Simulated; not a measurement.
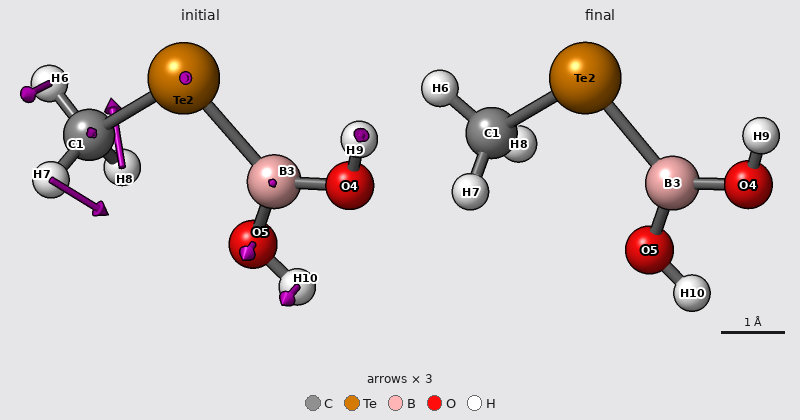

The structure of CH$_{5}$BO$_{2}$Te before (left) and after (right) a relaxation, at one scale. The purple arrows give the displacements, 3 times their true length.

Style: ball-and-stick. Shown at a tilt.

The start comes from PBE-D4/def2-SVP.

All numbers below come from RKS PBE0-D4/def2-TZVP.

Input
```yaml
crystal:
  periodic: [false, false, false]
  atoms:
    - {symbol: C, position_ang: [-0.826868, -1.691707, -0.619005]}
    - {symbol: Te, position_ang: [-1.590147, 0.228991, 0.083289]}
    - {symbol: B, position_ang: [0.407423, 1.094505, 0.397659]}
    - {symbol: O, position_ang: [0.615033, 2.343915, 0.928906]}
    - {symbol: O, position_ang: [1.482265, 0.336685, 0.028177]}
    - {symbol: H, position_ang: [-1.607039, -2.147797, -1.254276]}
    - {symbol: H, position_ang: [-0.605561, -2.336915, 0.248996]}
    - {symbol: H, position_ang: [0.089962, -1.496836, -1.201369]}
    - {symbol: H, position_ang: [-0.200074, 2.807464, 1.184527]}
    - {symbol: H, position_ang: [2.317906, 0.810595, 0.205997]}
basis:
  gaussian: {orbitals: def2-TZVP}
hamiltonian: {xc: pbe0, dispersion: d4}
relax: {f_tol: 0.005, max_steps: 150}
```

What changed between the two?

The atom that moves furthest after the best rigid fit is H8 (0.43 Å). Largest moves by element: H 0.43 Å, O 0.17 Å, Te 0.08 Å, C 0.07 Å, B 0.04 Å. Among the contacts that change: C1–Te2 2.183 → 2.142 Å, Te2–B3 2.200 → 2.177 Å, C1–H6 1.105 → 1.088 Å, O4–H9 0.972 → 0.958 Å. Among other motions, groups turn about C1–Te2 by about 25°. After 23 accepted moves (29 points after the start) the energy has fallen by 1.06 kcal/mol. The largest force component goes from 0.64 to 0.0032 eV/Å. The line search rejected the trial steps at points 12, 13, 16, 17, 20, 27 of the run, counted from 0. The forces were under the threshold at step 14 (counted from 0), but the run went on from there.

The PBE0-D4/def2-TZVP relaxation behind this (10 atoms in its input) took 1.9 min (wall time) on 4 threads (processor not recorded). The program was a development build.
